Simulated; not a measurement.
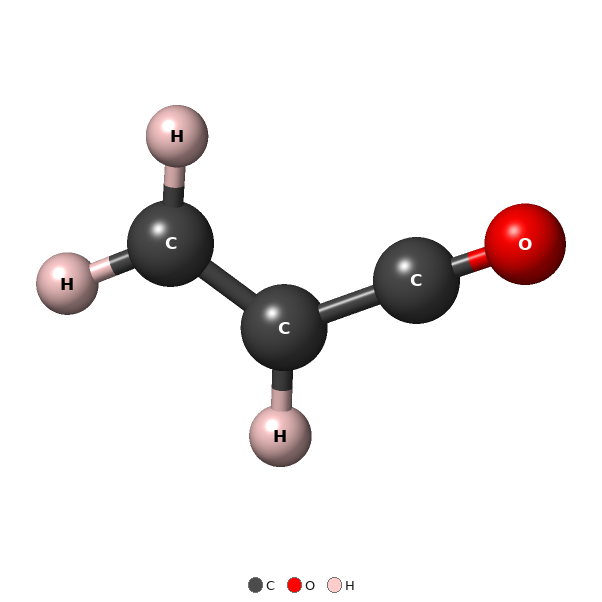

Charge +1, singlet. Computed geometry: PBE-D4/def2-SVP optimisation. No frequency run is at hand to confirm it as a minimum. Method: RKS PBE-D4/def2-SVP.

What does the calculation give?

The species is C3H3O(+).
- dispersion correction: −7.8 kJ/mol

Time and hardware: the run behind this (7 atoms in its input) took 3.8 s of wall time on 2 threads of Intel Xeon 6975P-C. The host was shared with other jobs. The program was a development build.
